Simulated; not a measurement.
# States layer by layer in puckered GeS bilayer

The density of states of puckered GeS bilayer, projected onto the atoms of each layer (PBE-D3(BJ), 32 × 40 k-points in the plane). Symbols along the top name the layers, the dashed line is the valence edge. The brightest or darkest 1 % of values share one colour.

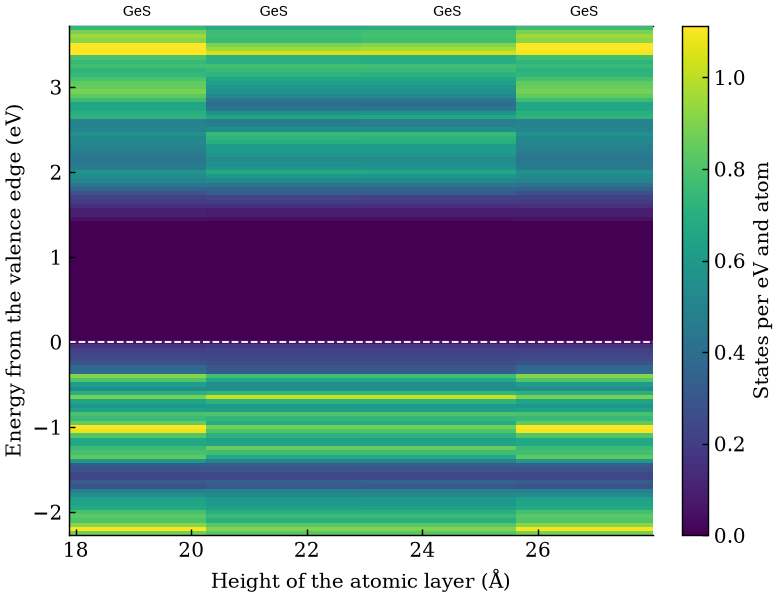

On this mesh of k-points the gap is 1.44 eV, and no layer has states in it. Whether such a sheet can be made isn't tested here.

Values given without a source come from calculations.

Cost of the run (SCF, bands and DOS, PBE-D3(BJ), GeS, 8 atoms, k-mesh 32×40×1, cutoff 420 eV): 3.2 min of wall time on 4 threads of Intel Xeon Platinum 8559C (Emerald Rapids), shared host.
